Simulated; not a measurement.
# CSeO (built on the sites of a database entry of CSO): Grüneisen parameters, part 2 of 2

Wanted: mode Grüneisen parameters of CSeO (built on the sites of a database entry of CSO).

DFT PBEsol, scalar-relativistic, plane waves, norm-conserving pseudopotentials.

So far, highest frequency on the path or at a solved wavevector (cm⁻¹): step 2 (the dispersion) 2055.

The structure was built from a prototype and need not be the compound's stable phase.

## (4) Phonons at the other volume, volume ratio 0.97

The phonons are repeated at this volume on the same k and q meshes.

input.yaml reads:

```yaml
crystal:
  lattice:
    - [3.2901147902, 1.8995486598, 2.0015033494]
    - [-3.2901147902, 1.8995486598, 2.0015033494]
    - [0.0, -3.7990973196, 2.0015033494]
  atoms:
    - { symbol: C, position: [0.8069907991, 0.8069907991, 0.8069907991] }
    - { symbol: Se, position: [0.5223018831, 0.5223018831, 0.5223018831] }
    - { symbol: O, position: [1.0009073179, 1.0009073179, 1.0009073179] }
kpoints:
  mp_grid: { grid: [6, 6, 6] }
hamiltonian:
  xc: pbesol
  pseudopotentials: { kind: nc }
scf:
  occupations: { method: fixed }
output:
  eigenvalues: true
phonons:
  method: dfpt
  dielectric: true
  rigid_motions: translations
  qmesh: [2, 2, 2]
  temperatures: { t_max: 1000, t_step: 50 }
  qpath:
    path:
      - [[0.0, 0.0, 0.0], [0.5, 0.0, 0.0], [0.5, -0.5, 0.5], [0.3517045, -0.6482955, 0.3517045]]
      - [[0.3517045, 0.3517045, 0.3517045], [0.0, 0.0, 0.0], [0.5, -0.5, 0.0]]
    npoints: 10
```

The run is started by

```bash
dft run input.yaml --threads 4 --pin off --max-ram 7168MiB --backend cpu --events-out ev --progress --plain --runs-dir out
```

Numbers of over 12 decimals in the logs are rounded to 6 here.

Log:

```text
[...]
Crystal: 3 atoms, lattice volume = 75.053 Å³
Basis set: ecut = 1170.089609 eV, 6833 PW (Γ), exchange–correlation on 96×96×96 points (8 copies of the dense FFT grid, shifted against one another)
Bands: 17, of which v1, the nominal top of the filled ones, is band 13 counted from 1 (12 counted from 0)
Symmetry: 6 space group operations
k-points: 68 of 216 (irreducible under 2 space group operations, time reversal used)
[...]
SCF iter   1: F=—  HF=-3907.072405 eV  |F-HF|=—  |Δ(HF+E_count)|=         —  Δρ=6.29e-2  dr2=2.98e0  ethr=3.10e-3  ⟨swp⟩=5.0  Hψ=5852  notcnv=0  defer=136
[...]
SCF iter  10: F=-3906.103031 eV  HF=-3906.103031 eV  |F-HF|=1.36e-11  |Δ(HF+E_count)|=  6.93e-10  Δρ=2.91e-7  dr2=3.63e-11  ethr=1.00e-12  ⟨swp⟩=10.1  Hψ=9382  notcnv=0
SCF 1 converged in 10 iterations: F = -3906.103031 eV  dr2 = 3.63e-11
NSCF: frozen V_eff on 2 k-points
DFPT response loops at Γ: preconditioner auto → none (the input reference at scf.mixing.eps_inf says where Resta's filter doesn't serve); β = 0.50; Broyden in place of MSR1
── the response to a field inside a basis, on 6×6×6 k-points: an SCF that follows is theirs, and a resumed run solves both again ──
Bands: 14, of which v1, the nominal top of the filled ones, is band 13 counted from 1 (12 counted from 0)
k-points: 28 of 216 (time reversal used)
[...]
Eigensolver: Dense (28 Hₖ)
SCF iter   1: F=—  HF=-3906.097773 eV  |F-HF|=—  |Δ(HF+E_count)|=         —  Δρ=9.60e-5  dr2=5.69e-7  ethr=1.00e-1
[...]
SCF iter   3: F=-3906.097775 eV  HF=-3906.097775 eV  |F-HF|=1.79e-8  |Δ(HF+E_count)|=   5.38e-7  Δρ=3.91e-6  dr2=2.11e-8  ethr=5.48e-10
SCF 1 converged in 3 iterations: F = -3906.097775 eV  dr2 = 2.11e-8
[...]
SCF converged after 10 iterations
Free energy (F): -3906.103031 eV
[...]
Internal energy: -3906.103031 eV  (E = F + TS)
E sigma→0 (E₀):  -3906.103031 eV
Fermi energy:    0.537491 eV
[...]
--- Band table (eV; the first three rows and the last of 68) ---
  k-point 0: bands = [... 9 lower, -4.3787, -3.8702, 0.4054, 0.4054, 4.5908, 4.5908, 5.1847, 8.0896]
  k-point 1: bands = [... 9 lower, -4.3811, -4.0328, 0.2143, 0.4377, 4.6508, 4.7355, 5.7239, 8.0928]
  k-point 2: bands = [... 9 lower, -4.3858, -4.3184, -0.0995, 0.5037, 4.7751, 5.1018, 6.8125, 8.1464]
  k-point 67: bands = [... 9 lower, -4.6800, -4.6166, -0.3527, -0.3527, 5.5075, 5.5075, 6.8100, 9.2708]
--- Phonons (Γ-DFPT): 6 representative perturbations + reference, on 68 of 216 k-points (Σ response iterations 20) ---
  k mesh reduced under 2 symmetry operations, with k and −k counted as one. Each operation leaves every solved perturbation unchanged. A smaller set is not considered because the run solves the response to a homogeneous field
  ASR residual: 2.453e-4 → 0.000e0 eV/Å²; symmetrization residual: 2.732e-5 eV/Å²
  ASR residual per site (eV/Å²): 1.14e-4 1.86e-4 2.45e-4
  Γ frequencies (cm⁻¹): 0.00 0.00 0.00 65.27 65.27 448.05 448.05 656.68 1985.34
  ε∞ (high-frequency dielectric tensor):
        2.207981     0.000000    -0.000000
        0.000000     2.207981    -0.000000
       -0.000000    -0.000000     3.391989
  ε⁰ (static dielectric tensor: ions relaxed, cell fixed):
        2.376078     0.000000    -0.000000
        0.000000     2.376078     0.000000
       -0.000000     0.000000     3.635990
  ε⁰ − ε∞ (ionic part):
        0.168097     0.000000    -0.000000
        0.000000     0.168097     0.000000
       -0.000000     0.000000     0.244001
  softest optical mode at Γ: 65.27 cm⁻¹; the repairs (sum rule, projections) moved no ω² at Γ by more than (3.12 cm⁻¹)²
  Born effective charges Z* (e; rows j = field, columns β = displacement):
    site 0:
         0.02505   -0.00000    0.00000
        -0.00000    0.02505    0.00000
        -0.00000    0.00000    3.42493
    site 1:
         0.11707    0.00000   -0.00000
         0.00000    0.11707   -0.00000
        -0.00000   -0.00000   -0.67041
    site 2:
        -0.14212   -0.00000    0.00000
        -0.00000   -0.14212   -0.00000
         0.00000    0.00000   -2.75452
  Z* charge neutrality: 2.248e-3 e pre-enforcement
  solved inside a basis spanned on kpoints, on 6×6×6 k-points, its susceptibility summed on 10×10×10: ε∞ is read to err by 8.0e-3, Z* by 1.8e-2 e (field_mesh: kpoints solves on kpoints); Z* is corrected for what the basis lacks
  optical modes at Γ without the LO–TO term, one row a degenerate level:
      ω (cm⁻¹)  modes    IR ((D/Å)²/amu)
         65.27      2             0.0500
        448.05      2             0.0187
        656.68      1             0.0294
       1985.34      1            33.5743
  optical modes at Γ + LO–TO along q̂ = [1.0000, 0.0000, 0.0000]:
      ω (cm⁻¹)  modes    IR ((D/Å)²/amu)
         65.27      1             0.0250
         67.69      1             0.0250
        448.05      1             0.0093
        448.19      1             0.0094
        656.68      1             0.0294
       1985.34      1            33.5743
  optical modes at Γ + LO–TO along q̂ = [0.0000, 1.0000, 0.0000]:
      ω (cm⁻¹)  modes    IR ((D/Å)²/amu)
         65.27      1             0.0250
         67.69      1             0.0250
        448.05      1             0.0093
        448.19      1             0.0094
        656.68      1             0.0294
       1985.34      1            33.5743
  optical modes at Γ + LO–TO along q̂ = [0.0000, 0.0000, 1.0000]:
      ω (cm⁻¹)  modes    IR ((D/Å)²/amu)
         65.27      2             0.0500
        448.05      2             0.0187
        656.85      1             0.0252
       2054.97      1            33.5786
--- Phonons (arbitrary-q DFPT): 4 irreducible q on the 2×2×2 mesh ---
[...]
interpolated dispersion: 53 rows × 9 modes
[...]
```

Run time: 3.2 min. Hardware: 4 threads of Arm Neoverse V2, shared host; peak memory 1.7 GiB; 13 min of CPU time.

Numbers from this step:

```yaml
sum_rule_residual_before_enforcement: 2.45e-4 eV/Å²
miss_of_the_charge_sum_rule: 0.002248 e
estimated_error_of_the_dielectric_tensor: 0.007956
estimated_error_of_the_born_charges: 0.01793 e
lowest_frequency_on_the_path: -12.70 cm⁻¹
highest_optical_mode_at_the_zone_centre_no_lo_to_term: 1985 cm⁻¹
lowest_optical_zone_centre_mode: 65.27 cm⁻¹
mean_high_frequency_dielectric_constant: 2.603
largest_born_charge_third_of_the_trace: 1.158 e
mean_static_dielectric_constant: 2.796
top_of_the_zone_centre_spectrum_with_the_field: 2055 cm⁻¹
lowest_mode_on_the_q_mesh_acoustic_modes_at_gamma_apart: 20.34 cm⁻¹
```

Frequencies (cm⁻¹) solved at each irreducible wavevector; negative means imaginary. Frequencies by wavevector, by row:

```
q in reciprocal lattice units  star  mode 1  mode 2  mode 3  mode 4  mode 5  mode 6  mode 7  mode 8  mode 9
                        0 0 0     1       0       0       0    65.3    65.3   448.1   448.1   656.7    1985
                     0 0 -0.5     3    25.1    30.1    40.9    52.9    55.6   444.3     454   660.5    2020
                  0 -0.5 -0.5     3    20.3    26.8    31.8    52.5    61.8   444.8     448     659    2010
               -0.5 -0.5 -0.5     1    26.4    26.4    41.7    41.7    58.2   452.1   452.1   660.3    1997
```

The highest optical mode at the zone centre (no LO-TO term) is 1985.3 cm⁻¹, -1.4 cm⁻¹ against the base run.

## (5) Relaxing at another volume, volume ratio 1.03

The volume is scaled by 1.03 and held, while shape and atoms relax as far as symmetry allows. The modes can then be followed against volume.

input.yaml reads:

```yaml
crystal:
  lattice:
    - [3.3679123038, 1.9444650752, 2.0282541052]
    - [-3.3679123038, 1.9444650752, 2.0282541052]
    - [0.0, -3.8889301504, 2.0282541052]
  atoms:
    - { symbol: C, position: [0.8068918496, 0.8068918496, 0.8068918496] }
    - { symbol: Se, position: [0.5231643836, 0.5231643836, 0.5231643836] }
    - { symbol: O, position: [1.0001437669, 1.0001437669, 1.0001437669] }
kpoints:
  mp_grid: { grid: [6, 6, 6] }
hamiltonian:
  xc: pbesol
  pseudopotentials: { kind: nc }
scf:
  occupations: { method: fixed }
output:
  forces: true
  stress: true
  eigenvalues: true
relax:
  adjacent_minimum: "off"
  f_tol: 0.001
  max_steps: 60
  cell: { stress_tol: 0.01, fix: [volume] }
```

Log:

```text
[...]
Crystal: 3 atoms, lattice volume = 79.696 Å³
Basis set: ecut = 1170.089609 eV, 7295 PW (Γ), exchange–correlation on 100×100×100 points (8 copies of the dense FFT grid, shifted against one another)
Bands: 17, of which v1, the nominal top of the filled ones, is band 13 counted from 1 (12 counted from 0)
Symmetry: 6 space group operations
[...]
--- Relaxed structure (7 steps of the walk, 7 accepted, 1 SCFs on fresh bases) ---
[...]
cell:  # Å, volume = 79.6956 Å³
    - [3.379139, 1.950947, 2.014799]
    - [-3.379139, 1.950947, 2.014799]
    - [-1.2263228930419898e-18, -3.901894, 2.014799]
  atoms:
    - { symbol: C, position: [0.806799, 0.806799, 0.806799] }
    - { symbol: Se, position: [0.523971, 0.523971, 0.523971] }
    - { symbol: O, position: [0.999430, 0.999430, 0.999430] }
[key lines of the parts left out:]
SCF converged after 8 iterations
Free energy (F): -3906.102841 eV
Fermi energy:    0.065674 eV
P = ⅓ Tr σ = -0.0578 GPa (-0.578 kbar)
```

Wall time 28 s (4 threads); peak memory 0.58 GiB; 1.8 min of CPU time.

Relaxation path:

```
step  energy less that of the first step (eV)  largest force component (eV/Å)  pressure (GPa)  volume (Å³)
   1                                   0.0000                          1.1414           -1.70        79.70
   2                                  -0.0114                          0.2090           -0.43        79.70
   3                                  -0.0122                          0.0424           -0.06        79.70
   4                                  -0.0122                          0.0078           -0.06        79.70
   5                                  -0.0122                          0.0160           -0.06        79.70
   6                                  -0.0122                          0.0011           -0.06        79.70
   7                                  -0.0122                          0.0001           -0.06        79.70
  8*                                  -0.0122                          0.0001           -0.06        79.70
```

Relaxation steps marked * repeat the geometry before them on a plane-wave basis chosen anew for their cell, so energy and pressure can jump there.

The run keeps the 6 symmetry operations that it works with, so distortions that break them were not tested.

```
conventional cell, symmetrised  before  after  change
                         a (Å)   6.736  6.758  +0.3 %
                         b (Å)   6.736  6.758  +0.3 %
                         c (Å)   6.085  6.044  -0.7 %
              volume (Å³/atom)   26.57  26.57  +0.0 %
```

Final coordinates:

```xyz
3
Lattice="3.3791 1.9509 2.0148 -3.3791 1.9509 2.0148 0.0000 -3.9019 2.0148" Properties=species:S:1:pos:R:3 pbc="T T T"
C     0.0000    0.0000    4.8766
Se    0.0000    0.0000    3.1671
O     0.0000    0.0000    6.0410
```

Numbers from this step:

```yaml
pressure: -0.05782 GPa
gap_on_the_k_mesh: 4.135 eV
volume_per_atom: 26.57 Å³
direct_gap_on_mesh: 4.257 eV
```

The relaxation ends with a largest force component of 9.2e-5 eV/Å.

## (6) Phonons at the other volume, volume ratio 1.03

The phonons are repeated at this volume on the same k and q meshes.

input.yaml reads:

```yaml
crystal:
  lattice:
    - [3.3791393209, 1.9509469965, 2.014798954]
    - [-3.3791393209, 1.9509469965, 2.014798954]
    - [0.0, -3.901893993, 2.014798954]
  atoms:
    - { symbol: C, position: [0.8067985936, 0.8067985936, 0.8067985936] }
    - { symbol: Se, position: [0.5239711246, 0.5239711246, 0.5239711246] }
    - { symbol: O, position: [0.9994302819, 0.9994302819, 0.9994302819] }
kpoints:
  mp_grid: { grid: [6, 6, 6] }
hamiltonian:
  xc: pbesol
  pseudopotentials: { kind: nc }
scf:
  occupations: { method: fixed }
output:
  eigenvalues: true
phonons:
  method: dfpt
  dielectric: true
  rigid_motions: translations
  qmesh: [2, 2, 2]
  temperatures: { t_max: 1000, t_step: 50 }
  qpath:
    path:
      - [[0.0, 0.0, 0.0], [0.5, 0.0, 0.0], [0.5, -0.5, 0.5], [0.34442143, -0.65557857, 0.34442143]]
      - [[0.34442143, 0.34442143, 0.34442143], [0.0, 0.0, 0.0], [0.5, -0.5, 0.0]]
    npoints: 10
```

Log:

```text
[...]
Crystal: 3 atoms, lattice volume = 79.696 Å³
Basis set: ecut = 1170.089609 eV, 7247 PW (Γ), exchange–correlation on 100×100×100 points (8 copies of the dense FFT grid, shifted against one another)
Bands: 17, of which v1, the nominal top of the filled ones, is band 13 counted from 1 (12 counted from 0)
Symmetry: 6 space group operations
[...]
ω (cm⁻¹)  modes    IR ((D/Å)²/amu)
[...]
optical modes at Γ + LO–TO along q̂ = [0.0000, 0.0000, 1.0000]:
      ω (cm⁻¹)  modes    IR ((D/Å)²/amu)
         58.28      2             0.0418
        450.49      2             0.0121
        656.97      1             0.0282
       2054.79      1            32.2341
--- Phonons (arbitrary-q DFPT): 4 irreducible q on the 2×2×2 mesh ---
[...]
interpolated dispersion: 53 rows × 9 modes
[...]
[key lines of the parts left out:]
SCF converged after 10 iterations
Free energy (F): -3906.102841 eV
Fermi energy:    0.065676 eV
```

It took 3.7 min on 4 threads; peak memory 1.8 GiB.

Numbers from this step:

| Property | Result |
| --- | --- |
| sum-rule residual before enforcement | 5.67e-4 eV/Å² |
| miss of the charge sum rule | 6.79e-5 e |
| lowest frequency on the path | -15.19 cm⁻¹ |
| highest optical mode at the zone centre (no LO-TO term) | 1988 cm⁻¹ |
| lowest optical zone-centre mode | 58.28 cm⁻¹ |
| mean high-frequency dielectric constant | 2.471 |
| largest Born charge (third of the trace) | 1.131 e |
| mean static dielectric constant | 2.654 |
| lowest mode on the q mesh (acoustic modes at Γ apart) | 15.84 cm⁻¹ |

Frequencies (cm⁻¹) solved at each irreducible wavevector; negative means imaginary. Frequencies by wavevector, by row:

```
q in reciprocal lattice units  star  mode 1  mode 2  mode 3  mode 4  mode 5  mode 6  mode 7  mode 8  mode 9
                        0 0 0     1       0       0       0    58.3    58.3   450.5   450.5   656.8    1988
                     0 0 -0.5     3    22.4    24.7      33    47.3    47.9   447.2   455.7   660.2    2022
                  0 -0.5 -0.5     3    15.8      23    26.6    44.9    55.4   447.2   450.3   658.9    2010
               -0.5 -0.5 -0.5     1      21      21    32.7    32.7    52.2   453.9   453.9   659.9    2000
```

The highest optical mode at the zone centre (no LO-TO term) is 1988.1 cm⁻¹, +1.4 cm⁻¹ against the base run.

## (7) Grüneisen parameters

The Grüneisen parameter of a mode is minus the logarithmic change of its frequency with volume, −d ln ω / d ln V; weighted by heat capacity it gives the expansion.

Numbers from this step:

- bulk modulus: 1.9 GPa
- gap deformation potential: 1.552 eV

Phonon branches along the path, in cm⁻¹:

```
     point  branch 1  branch 2  branch 3  branch 4  branch 5  branch 6  branch 7  branch 8  branch 9
         Γ         0         0         0        62        62       449       449       657      2027
         L        24        27        37        50        52       446       455       660      2021
         T        24        24        37        37        55       453       453       660      1998
        P0        27        28        28        51        51       448       448       659      2012
jump to P2        27        28        28        51        51       448       448       659      2012
         Γ         0         0         0        62        62       449       449       657      2055
         F        18        25        29        48        58       446       449       659      2010
```

The same for volume x 0.97:

```
point  branch 1  branch 2  branch 3  branch 4  branch 5  branch 6  branch 7  branch 8  branch 9
    Γ         0         0         0        65        66       448       448       657      2026
    L        25        30        41        53        56       444       454       660      2020
    T        26        26        42        42        58       452       452       660      1997
   P0        29        31        31        54        54       447       447       659      2011
   P2        29        31        31        54        54       447       447       659      2011
    Γ         0         0         0        65        65       448       448       657      2055
    F        20        27        32        52        62       445       448       659      2010
```

The same for volume x 1.03:

```
point  branch 1  branch 2  branch 3  branch 4  branch 5  branch 6  branch 7  branch 8  branch 9
    Γ         0         0         0        58        59       450       450       657      2028
    L        22        25        33        47        48       447       456       660      2022
    T        21        21        33        33        52       454       454       660      2000
   P0        25        25        25        48        48       449       449       659      2012
   P2        25        25        25        48        48       449       449       659      2012
    Γ         0         0         0        58        58       450       450       657      2055
    F        16        23        27        45        55       447       450       659      2010
```

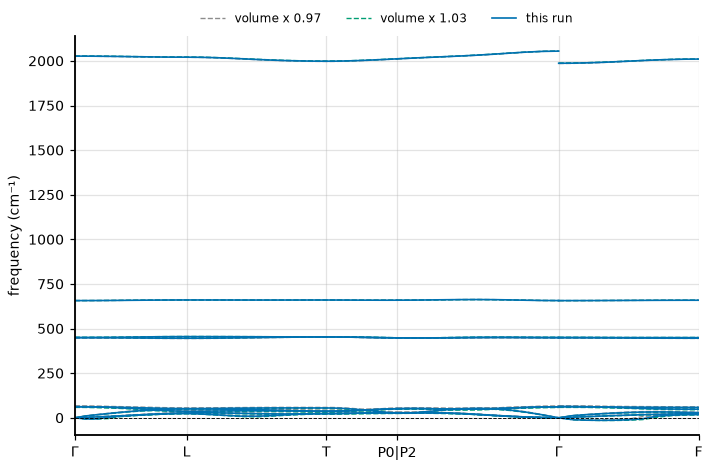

Phonon branches along the path; dashed: volume x 0.97 and volume x 1.03.

## (8) What came out

```
bulk modulus              : 1.9 GPa
gap deformation potential : 1.55 eV
```

In words: No expansion is given, because modes are imaginary at one volume or more. Without the field, the highest optical mode at Γ goes from 1985 to 1988 cm⁻¹ as the cell grows, a Grüneisen parameter of -0.02. Branches are matched by rank, so values near crossings are rough. The q mesh stands for a supercell only 8.7 Å across, so branches between the solved wavevectors are rough. The program warns that the interpolation holds no quadrupole term, so branches close to Γ can be off in this crystal. The starting cell was built on a prototype and not taken from a measurement, so the phase need not exist.

[Logs are printed without paths, hosts, clocks, repeated set-up lines and the standing remarks that a program may print on its own settings, such as how far it seeks lower states.]

[Hosts, paths, dates, database ids (printed as entryN), source tags and the programs' standing remarks are cut or masked in the printed files.]
